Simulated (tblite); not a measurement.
**C6H7ClOSi: geometry relaxation (part 1 of 4)**

- system: C6H7ClOSi
- method: GFN2-xTB geometry optimisation, gas phase (tblite 0.8.0)

It belongs to a series of runs on one base structure; here: H on Si replaced by Cl.

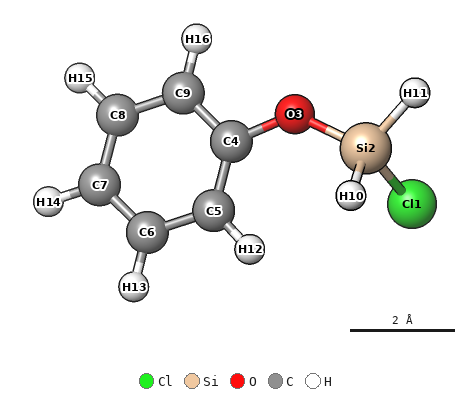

*The starting structure (ball-and-stick view, seen at an oblique angle; atoms are numbered from 1 in the order of the input).*

Input file
```
{"job": {"kind": "relax", "xc": "GFN2-xTB", "basis": "xTB"}, "charge": 0, "multiplicity": 1}
Cl     3.509300     1.219500     0.856300
Si     2.938000    -0.199200    -0.510700
O      1.518900    -0.847500     0.022400
C      0.223300    -0.373700     0.061000
C     -0.178300     0.890300    -0.330400
C     -1.526700     1.261700    -0.247200
C     -2.464000     0.367500     0.250200
C     -2.059400    -0.901900     0.666300
C     -0.718500    -1.280500     0.571000
H      2.785400     0.455800    -1.818400
H      4.000800    -1.243400    -0.540800
H      0.525700     1.615400    -0.724400
H     -1.838000     2.256800    -0.549400
H     -3.505000     0.655600     0.323800
H     -2.800600    -1.599700     1.055400
H     -0.418500    -2.267800     0.903500
```

The first line tells a small driver script what to run in tblite; the rest is the geometry in Å.

Machine: 1 CPU thread, shared host.

Run as:
```bash
OMP_NUM_THREADS=1 python <driver script> task.json out
```

Log
```
step      E/eV     max force
  0    -730.64010    0.969
  1    -730.68105    0.690
  2    -730.71085    0.481
  3    -730.73035    0.345
  4    -730.73870    0.328
  5    -730.74902    0.297
  6    -730.75976    0.316
  7    -730.77267    0.274
  8    -730.78071    0.188
  9    -730.78471    0.126
 10    -730.78654    0.115
 11    -730.78803    0.099
 12    -730.78926    0.080
 13    -730.79027    0.083
 14    -730.79123    0.084
 15    -730.79197    0.066
 16    -730.79232    0.041
 17    -730.79248    0.031
 18    -730.79262    0.038
 19    -730.79281    0.041
 20    -730.79298    0.041
 21    -730.79310    0.029
 22    -730.79318    0.029
 23    -730.79328    0.029
 24    -730.79342    0.037
 25    -730.79358    0.045
 26    -730.79375    0.037
 27    -730.79396    0.041
 28    -730.79420    0.039
 29    -730.79445    0.041
 30    -730.79467    0.039
 31    -730.79487    0.049
 32    -730.79509    0.044
 33    -730.79528    0.031
 34    -730.79541    0.027
 35    -730.79547    0.020
 36    -730.79553    0.022
 37    -730.79562    0.028
 38    -730.79574    0.029
 39    -730.79584    0.020
 40    -730.79589    0.013
 41    -730.79592    0.014
 42    -730.79595    0.016
 43    -730.79598    0.016
 44    -730.79602    0.013
 45    -730.79605    0.013
 46    -730.79607    0.013
 47    -730.79609    0.014
 48    -730.79612    0.015
 49    -730.79617    0.020
 50    -730.79625    0.025
 51    -730.79635    0.032
 52    -730.79647    0.035
 53    -730.79658    0.025
 54    -730.79666    0.023
 55    -730.79673    0.023
 56    -730.79683    0.031
 57    -730.79693    0.028
 58    -730.79702    0.020
 59    -730.79707    0.013
 60    -730.79710    0.018
 61    -730.79714    0.024
 62    -730.79718    0.021
 63    -730.79721    0.012
 64    -730.79722    0.008
```

Trajectory as extended XYZ (Å, eV, eV/Å), 50 of the 65 frames kept, from step=0 to step=64
```
16
Properties=species:S:1:pos:R:3:forces:R:3 step=0 energy=-730.64010
Cl    3.5093    1.2195    0.8563   -0.1110  -0.2870  -0.3320
Si    2.9380   -0.1992   -0.5107   -0.0350  -0.0180   0.3410
O     1.5189   -0.8475    0.0224    0.3310   0.6740  -0.5100
C     0.2233   -0.3737    0.0610    0.1530  -0.8650   0.4080
C    -0.1783    0.8903   -0.3304   -0.4340   0.4300  -0.2050
C    -1.5267    1.2617   -0.2472    0.3040  -0.3750   0.1810
C    -2.4640    0.3675    0.2502    0.2380  -0.1810   0.0520
C    -2.0594   -0.9019    0.6663    0.3020   0.0880  -0.1630
C    -0.7185   -1.2805    0.5710   -0.6660   0.3970  -0.0040
H     2.7854    0.4558   -1.8184   -0.0170  -0.1030   0.2130
H     4.0008   -1.2434   -0.5408   -0.7670   0.2970   0.1340
H     0.5257    1.6154   -0.7244    0.0550  -0.2260   0.1110
H    -1.8380    2.2568   -0.5494    0.1440  -0.2090   0.0150
H    -3.5050    0.6556    0.3238    0.1130  -0.0410  -0.0100
H    -2.8006   -1.5997    1.0554    0.2930   0.1860  -0.0990
H    -0.4185   -2.2678    0.9035    0.0990   0.2320  -0.1310
16
Properties=species:S:1:pos:R:3:forces:R:3 step=1 energy=-730.68105
Cl    3.5077    1.2154    0.8516   -0.0730  -0.2050  -0.2460
Si    2.9375   -0.1995   -0.5059    0.0440   0.1490   0.1420
O     1.5236   -0.8378    0.0151    0.0490   0.4070  -0.3270
C     0.2255   -0.3860    0.0668   -0.0780   0.1540   0.0310
C    -0.1845    0.8964   -0.3333    0.1230  -0.4740   0.0700
C    -1.5223    1.2564   -0.2446    0.0220   0.0100   0.0640
C    -2.4606    0.3649    0.2509    0.0230  -0.1320   0.0670
C    -2.0551   -0.9006    0.6640   -0.3000   0.1560  -0.0630
C    -0.7280   -1.2748    0.5710    0.1700  -0.1150   0.0440
H     2.7851    0.4543   -1.8154   -0.0050  -0.0990   0.2100
H     3.9898   -1.2392   -0.5389   -0.6520   0.1800   0.1380
H     0.5264    1.6122   -0.7228    0.0850  -0.1480   0.0680
H    -1.8360    2.2538   -0.5491    0.1440  -0.2800   0.0450
H    -3.5034    0.6551    0.3237    0.1810  -0.0610  -0.0130
H    -2.7964   -1.5970    1.0540    0.2680   0.1590  -0.0920
H    -0.4171   -2.2645    0.9017   -0.0020   0.2980  -0.1370
16
Properties=species:S:1:pos:R:3:forces:R:3 step=3 energy=-730.73035
Cl    3.5036    1.2034    0.8366    0.0700   0.1190   0.0690
Si    2.9386   -0.1887   -0.4974   -0.1440   0.2760  -0.1260
O     1.5251   -0.8111   -0.0062   -0.2120  -0.0490  -0.0250
C     0.2251   -0.3901    0.0728    0.0160   0.2520  -0.1350
C    -0.1840    0.8826   -0.3334    0.1110  -0.0750   0.0360
C    -1.5161    1.2490   -0.2385    0.0180  -0.0020   0.0000
C    -2.4579    0.3624    0.2529    0.0410   0.0370  -0.0100
C    -2.0577   -0.8963    0.6593    0.1040   0.0240  -0.0190
C    -0.7299   -1.2716    0.5720    0.1770  -0.0180  -0.0110
H     2.7849    0.4483   -1.8024    0.0130   0.0260  -0.0090
H     3.9476   -1.2292   -0.5296   -0.2510  -0.1990   0.1270
H     0.5308    1.5996   -0.7172    0.0510  -0.1700   0.0530
H    -1.8269    2.2383   -0.5471    0.0880  -0.0560  -0.0070
H    -3.4935    0.6517    0.3230   -0.0560   0.0240   0.0020
H    -2.7822   -1.5892    1.0495   -0.0640  -0.1140   0.0480
H    -0.4152   -2.2502    0.8943    0.0380  -0.0750   0.0080
16
Properties=species:S:1:pos:R:3:forces:R:3 step=4 energy=-730.73870
Cl    3.5040    1.2029    0.8345    0.0900   0.1820   0.1240
Si    2.9361   -0.1811   -0.4978   -0.1770   0.1570  -0.0730
O     1.5216   -0.8058   -0.0116   -0.0800  -0.1000  -0.0100
C     0.2256   -0.3871    0.0719    0.0020   0.0440  -0.0690
C    -0.1823    0.8789   -0.3330   -0.0040   0.1190   0.0000
C    -1.5141    1.2469   -0.2370    0.0370   0.0060  -0.0190
C    -2.4564    0.3626    0.2531   -0.0050   0.0540  -0.0130
C    -2.0556   -0.8950    0.6578    0.0970  -0.1020   0.0460
C    -0.7277   -1.2707    0.5720    0.1120   0.0210  -0.0240
H     2.7851    0.4475   -1.7997    0.0060   0.0910  -0.1220
H     3.9332   -1.2307   -0.5250   -0.2120  -0.2190   0.1210
H     0.5327    1.5934   -0.7149    0.0880  -0.1050   0.0170
H    -1.8232    2.2339   -0.5469    0.0680   0.0200  -0.0260
H    -3.4923    0.6514    0.3228   -0.0460   0.0260   0.0000
H    -2.7802   -1.5897    1.0494   -0.0320  -0.0810   0.0260
H    -0.4140   -2.2485    0.8928    0.0550  -0.1120   0.0220
16
Properties=species:S:1:pos:R:3:forces:R:3 step=5 energy=-730.74902
Cl    3.5064    1.2062    0.8344    0.0870   0.2050   0.1380
Si    2.9293   -0.1691   -0.4992   -0.1070  -0.0140   0.0210
O     1.5165   -0.8012   -0.0188    0.0730  -0.1300   0.0000
C     0.2258   -0.3833    0.0698    0.0080  -0.1480  -0.0020
C    -0.1806    0.8770   -0.3325   -0.0760   0.2170  -0.0190
C    -1.5108    1.2447   -0.2356   -0.0180   0.0320  -0.0280
C    -2.4551    0.3640    0.2531    0.0330  -0.1030   0.0350
C    -2.0520   -0.8963    0.6574    0.0630  -0.0330   0.0400
C    -0.7226   -1.2693    0.5714   -0.0630  -0.0270   0.0100
H     2.7854    0.4486   -1.7992   -0.0050   0.1620  -0.2360
H     3.9102   -1.2369   -0.5167   -0.2160  -0.1720   0.1090
H     0.5373    1.5839   -0.7118    0.1450   0.0170  -0.0410
H    -1.8171    2.2288   -0.5471    0.0320   0.1200  -0.0510
H    -3.4914    0.6514    0.3226   -0.0360   0.0280  -0.0020
H    -2.7777   -1.5913    1.0495    0.0030  -0.0590   0.0100
H    -0.4112   -2.2484    0.8913    0.0740  -0.0970   0.0150
16
Properties=species:S:1:pos:R:3:forces:R:3 step=7 energy=-730.77267
Cl    3.5170    1.2264    0.8418   -0.0050   0.0800  -0.0070
Si    2.9101   -0.1408   -0.5015    0.1520  -0.1520   0.0670
O     1.5081   -0.7991   -0.0355    0.1900  -0.0930   0.0220
C     0.2253   -0.3807    0.0638   -0.0340  -0.2580   0.0870
C    -0.1780    0.8800   -0.3311   -0.0290   0.0650  -0.0080
C    -1.5064    1.2426   -0.2340   -0.0480   0.0770  -0.0320
C    -2.4505    0.3609    0.2554    0.0100  -0.1080   0.0340
C    -2.0426   -0.9005    0.6593   -0.0900  -0.0080   0.0570
C    -0.7127   -1.2710    0.5714   -0.2140  -0.1060   0.0360
H     2.7860    0.4622   -1.8129    0.0080   0.1660  -0.1540
H     3.8392   -1.2617   -0.4894   -0.1960  -0.0100   0.0680
H     0.5585    1.5643   -0.7080    0.1040   0.1840  -0.0920
H    -1.8013    2.2256   -0.5512   -0.0730   0.2000  -0.0500
H    -3.4896    0.6526    0.3221    0.0830  -0.0350   0.0020
H    -2.7706   -1.5988    1.0502    0.0740   0.0090  -0.0170
H    -0.4000   -2.2531    0.8881    0.0680  -0.0120  -0.0140
16
Properties=species:S:1:pos:R:3:forces:R:3 step=8 energy=-730.78071
Cl    3.5212    1.2366    0.8451   -0.0480   0.0070  -0.0840
Si    2.9057   -0.1324   -0.5020    0.1640  -0.0920   0.0120
O     1.5077   -0.8015   -0.0406    0.1180  -0.0400   0.0330
C     0.2243   -0.3835    0.0625   -0.0330  -0.1570   0.0710
C    -0.1768    0.8820   -0.3304    0.0270  -0.0390  -0.0030
C    -1.5061    1.2438   -0.2343   -0.0090   0.0500  -0.0210
C    -2.4487    0.3580    0.2568    0.0360   0.0110  -0.0130
C    -2.0407   -0.9024    0.6614   -0.1190  -0.0100   0.0470
C    -0.7124   -1.2743    0.5721   -0.1130  -0.0840   0.0090
H     2.7866    0.4712   -1.8217    0.0260   0.1110  -0.0120
H     3.8085   -1.2724   -0.4773   -0.1290   0.0070   0.0480
H     0.5687    1.5606   -0.7084    0.0020   0.1440  -0.0550
H    -1.7969    2.2289   -0.5538   -0.0940   0.1400  -0.0210
H    -3.4876    0.6524    0.3220    0.0890  -0.0550   0.0090
H    -2.7670   -1.6022    1.0504    0.0440   0.0050  -0.0020
H    -0.3942   -2.2559    0.8868    0.0390   0.0020  -0.0160
16
Properties=species:S:1:pos:R:3:forces:R:3 step=9 energy=-730.78471
Cl    3.5222    1.2415    0.8452   -0.0580  -0.0200  -0.1100
Si    2.9068   -0.1306   -0.5024    0.0750  -0.0120  -0.0310
O     1.5095   -0.8039   -0.0416    0.0350  -0.0010   0.0370
C     0.2233   -0.3873    0.0630    0.0110  -0.0150   0.0170
C    -0.1756    0.8824   -0.3301    0.0460  -0.0850   0.0000
C    -1.5061    1.2454   -0.2350    0.0510   0.0620  -0.0310
C    -2.4471    0.3573    0.2570    0.0340   0.0300  -0.0160
C    -2.0420   -0.9034    0.6633   -0.0380   0.0270   0.0020
C    -0.7141   -1.2773    0.5724   -0.0490  -0.0520  -0.0050
H     2.7873    0.4773   -1.8258    0.0380   0.0660   0.0760
H     3.7938   -1.2773   -0.4714   -0.0530  -0.0360   0.0380
H     0.5728    1.5618   -0.7097   -0.0710   0.0690  -0.0120
H    -1.7970    2.2333   -0.5554   -0.0730   0.0430   0.0110
H    -3.4853    0.6513    0.3221    0.0600  -0.0450   0.0110
H    -2.7652   -1.6039    1.0507   -0.0190  -0.0220   0.0240
H    -0.3910   -2.2576    0.8862    0.0130  -0.0080  -0.0100
16
Properties=species:S:1:pos:R:3:forces:R:3 step=10 energy=-730.78654
Cl    3.5214    1.2428    0.8432   -0.0500  -0.0140  -0.1010
Si    2.9089   -0.1307   -0.5030   -0.0030   0.0200  -0.0410
O     1.5113   -0.8051   -0.0409   -0.0100   0.0140   0.0350
C     0.2233   -0.3896    0.0637    0.0170   0.0230  -0.0010
C    -0.1746    0.8813   -0.3302    0.0410  -0.0480  -0.0120
C    -1.5051    1.2473   -0.2360    0.0340   0.0120  -0.0090
C    -2.4459    0.3574    0.2568    0.0610   0.0600  -0.0290
C    -2.0431   -0.9033    0.6641   -0.0110   0.0110  -0.0080
C    -0.7163   -1.2794    0.5725    0.0410  -0.0100  -0.0250
H     2.7884    0.4809   -1.8260    0.0420   0.0490   0.0950
H     3.7883   -1.2797   -0.4688   -0.0090  -0.0710   0.0330
H     0.5728    1.5641   -0.7106   -0.0900   0.0160   0.0110
H    -1.7988    2.2361   -0.5558   -0.0450  -0.0050   0.0220
H    -3.4834    0.6500    0.3224    0.0240  -0.0260   0.0100
H    -2.7651   -1.6049    1.0513   -0.0360  -0.0130   0.0250
H    -0.3897   -2.2584    0.8858   -0.0070  -0.0190  -0.0050
16
Properties=species:S:1:pos:R:3:forces:R:3 step=12 energy=-730.78926
Cl    3.5178    1.2448    0.8348   -0.0170   0.0310  -0.0460
Si    2.9104   -0.1303   -0.5054   -0.0590  -0.0400  -0.0080
O     1.5135   -0.8054   -0.0390   -0.0360   0.0120   0.0250
C     0.2243   -0.3921    0.0647    0.0110   0.0390  -0.0220
C    -0.1722    0.8785   -0.3310   -0.0100   0.0400  -0.0190
C    -1.5015    1.2502   -0.2377   -0.0210  -0.0400   0.0150
C    -2.4413    0.3597    0.2556    0.0230  -0.0110   0.0050
C    -2.0441   -0.9031    0.6645    0.0510  -0.0150  -0.0210
C    -0.7175   -1.2824    0.5713    0.0720   0.0290  -0.0210
H     2.7923    0.4895   -1.8217    0.0370   0.0440   0.0420
H     3.7775   -1.2876   -0.4624    0.0180  -0.0660   0.0160
H     0.5689    1.5676   -0.7112   -0.0360  -0.0150   0.0100
H    -1.8027    2.2391   -0.5550    0.0160  -0.0500   0.0260
H    -3.4790    0.6472    0.3232   -0.0090   0.0170   0.0040
H    -2.7661   -1.6063    1.0531   -0.0140   0.0420  -0.0010
H    -0.3879   -2.2606    0.8848   -0.0270  -0.0170  -0.0050
16
Properties=species:S:1:pos:R:3:forces:R:3 step=13 energy=-730.79027
Cl    3.5159    1.2464    0.8300   -0.0050   0.0440  -0.0240
Si    2.9095   -0.1307   -0.5065   -0.0330  -0.0750   0.0150
O     1.5135   -0.8049   -0.0378   -0.0210   0.0010   0.0150
C     0.2250   -0.3920    0.0645    0.0000   0.0310  -0.0210
C    -0.1714    0.8780   -0.3318   -0.0450   0.0470  -0.0080
C    -1.5003    1.2505   -0.2380   -0.0220  -0.0390   0.0140
C    -2.4389    0.3602    0.2553   -0.0280  -0.0510   0.0260
C    -2.0431   -0.9033    0.6641    0.0590  -0.0250  -0.0170
C    -0.7162   -1.2830    0.5703    0.0280   0.0200  -0.0050
H     2.7948    0.4942   -1.8188    0.0310   0.0420   0.0080
H     3.7726   -1.2926   -0.4591    0.0090  -0.0390   0.0080
H     0.5666    1.5684   -0.7111    0.0120   0.0060  -0.0070
H    -1.8038    2.2389   -0.5541    0.0270  -0.0420   0.0190
H    -3.4773    0.6463    0.3237   -0.0020   0.0230   0.0020
H    -2.7667   -1.6058    1.0538    0.0110   0.0610  -0.0160
H    -0.3878   -2.2618    0.8842   -0.0220  -0.0050  -0.0100
16
Properties=species:S:1:pos:R:3:forces:R:3 step=14 energy=-730.79123
Cl    3.5140    1.2488    0.8250    0.0020   0.0450  -0.0120
Si    2.9081   -0.1326   -0.5074    0.0110  -0.0780   0.0280
O     1.5130   -0.8046   -0.0364   -0.0060  -0.0070   0.0030
C     0.2257   -0.3910    0.0638   -0.0210  -0.0060  -0.0040
C    -0.1714    0.8781   -0.3325   -0.0260   0.0480  -0.0070
C    -1.4995    1.2502   -0.2382   -0.0610  -0.0420   0.0220
C    -2.4374    0.3598    0.2555   -0.0300  -0.0570   0.0250
C    -2.0411   -0.9040    0.6634    0.0170  -0.0170  -0.0060
C    -0.7145   -1.2833    0.5693    0.0060   0.0100   0.0020
H     2.7979    0.4995   -1.8158    0.0250   0.0300  -0.0110
H     3.7680   -1.2981   -0.4557   -0.0020  -0.0130   0.0010
H     0.5646    1.5695   -0.7113    0.0400   0.0200  -0.0180
H    -1.8044    2.2379   -0.5528    0.0270  -0.0210   0.0100
H    -3.4756    0.6459    0.3242   -0.0070   0.0220   0.0050
H    -2.7671   -1.6042    1.0542    0.0340   0.0580  -0.0230
H    -0.3881   -2.2630    0.8834   -0.0110   0.0090  -0.0150
16
Properties=species:S:1:pos:R:3:forces:R:3 step=16 energy=-730.79232
Cl    3.5117    1.2535    0.8184    0.0030   0.0210  -0.0120
Si    2.9075   -0.1377   -0.5076    0.0370  -0.0080   0.0170
O     1.5120   -0.8049   -0.0343    0.0070  -0.0040  -0.0170
C     0.2256   -0.3896    0.0626   -0.0130  -0.0120   0.0040
C    -0.1723    0.8799   -0.3335    0.0060   0.0050   0.0020
C    -1.5010    1.2483   -0.2375   -0.0230  -0.0060   0.0070
C    -2.4371    0.3573    0.2566   -0.0260  -0.0080   0.0030
C    -2.0384   -0.9053    0.6624   -0.0240   0.0050   0.0040
C    -0.7123   -1.2834    0.5683   -0.0220   0.0010   0.0030
H     2.8029    0.5066   -1.8123    0.0210  -0.0090   0.0050
H     3.7639   -1.3054   -0.4521    0.0000  -0.0080  -0.0020
H     0.5638    1.5719   -0.7123    0.0230   0.0110  -0.0120
H    -1.8043    2.2360   -0.5508    0.0030   0.0020   0.0020
H    -3.4742    0.6463    0.3251   -0.0200   0.0030   0.0140
H    -2.7664   -1.6003    1.0539    0.0160  -0.0050  -0.0020
H    -0.3888   -2.2642    0.8817    0.0120   0.0130  -0.0170
16
Properties=species:S:1:pos:R:3:forces:R:3 step=17 energy=-730.79248
Cl    3.5115    1.2546    0.8175    0.0030   0.0160  -0.0120
Si    2.9083   -0.1387   -0.5072    0.0210   0.0090   0.0090
O     1.5120   -0.8051   -0.0344    0.0030   0.0010  -0.0180
C     0.2252   -0.3895    0.0625    0.0000   0.0030  -0.0020
C    -0.1725    0.8803   -0.3336    0.0020  -0.0050   0.0040
C    -1.5018    1.2478   -0.2372    0.0050   0.0010   0.0010
C    -2.4379    0.3567    0.2569   -0.0170   0.0120  -0.0040
C    -2.0386   -0.9054    0.6623   -0.0200   0.0060   0.0040
C    -0.7125   -1.2834    0.5682   -0.0140   0.0030  -0.0020
H     2.8039    0.5071   -1.8119    0.0220  -0.0170   0.0130
H     3.7639   -1.3063   -0.4519    0.0060  -0.0140   0.0000
H     0.5643    1.5724   -0.7127    0.0050  -0.0010  -0.0030
H    -1.8041    2.2358   -0.5505   -0.0040   0.0030   0.0030
H    -3.4747    0.6465    0.3255   -0.0230  -0.0010   0.0140
H    -2.7660   -1.5999    1.0538    0.0000  -0.0240   0.0080
H    -0.3887   -2.2640    0.8812    0.0110   0.0090  -0.0140
16
Properties=species:S:1:pos:R:3:forces:R:3 step=18 energy=-730.79262
Cl    3.5115    1.2558    0.8166    0.0040   0.0140  -0.0090
Si    2.9093   -0.1393   -0.5066    0.0030   0.0150   0.0040
O     1.5121   -0.8052   -0.0348   -0.0020   0.0050  -0.0160
C     0.2250   -0.3895    0.0624    0.0080   0.0070  -0.0050
C    -0.1726    0.8807   -0.3336    0.0090  -0.0060   0.0010
C    -1.5023    1.2474   -0.2370    0.0100   0.0100  -0.0030
C    -2.4388    0.3565    0.2570   -0.0040   0.0210  -0.0060
C    -2.0390   -0.9054    0.6624   -0.0120   0.0070   0.0020
C    -0.7131   -1.2832    0.5682    0.0000   0.0110  -0.0090
H     2.8052    0.5072   -1.8113    0.0230  -0.0210   0.0150
H     3.7640   -1.3073   -0.4517    0.0090  -0.0170   0.0020
H     0.5648    1.5729   -0.7131   -0.0140  -0.0140   0.0060
H    -1.8040    2.2356   -0.5502   -0.0070   0.0000   0.0040
H    -3.4755    0.6467    0.3262   -0.0220  -0.0020   0.0130
H    -2.7657   -1.6000    1.0539   -0.0130  -0.0330   0.0130
H    -0.3884   -2.2637    0.8804    0.0080   0.0040  -0.0110
16
Properties=species:S:1:pos:R:3:forces:R:3 step=20 energy=-730.79298
Cl    3.5114    1.2604    0.8128    0.0080   0.0080   0.0020
Si    2.9121   -0.1407   -0.5047   -0.0200   0.0040  -0.0010
O     1.5122   -0.8050   -0.0371   -0.0080   0.0070  -0.0070
C     0.2248   -0.3891    0.0617    0.0110   0.0100  -0.0100
C    -0.1727    0.8812   -0.3335   -0.0060  -0.0030  -0.0020
C    -1.5031    1.2468   -0.2364    0.0070   0.0150  -0.0020
C    -2.4414    0.3568    0.2572    0.0160   0.0130   0.0040
C    -2.0408   -0.9051    0.6625    0.0100  -0.0030  -0.0010
C    -0.7143   -1.2822    0.5673    0.0150   0.0120  -0.0150
H     2.8107    0.5067   -1.8086    0.0220  -0.0210   0.0000
H     3.7636   -1.3116   -0.4506    0.0060  -0.0050   0.0090
H     0.5652    1.5732   -0.7139   -0.0330  -0.0210   0.0130
H    -1.8043    2.2353   -0.5491   -0.0100   0.0060   0.0010
H    -3.4785    0.6469    0.3287    0.0030  -0.0020   0.0030
H    -2.7652   -1.6020    1.0547   -0.0150  -0.0210   0.0090
H    -0.3871   -2.2625    0.8775   -0.0060  -0.0010  -0.0040
```

The GFN2-xTB geometry optimisation behind this (16 atoms in its input) needed 0.56 s of wall time on one thread of Arm Neoverse V1, with a peak memory of 0.18 GiB. The machine was shared with other jobs, which can slow a run.
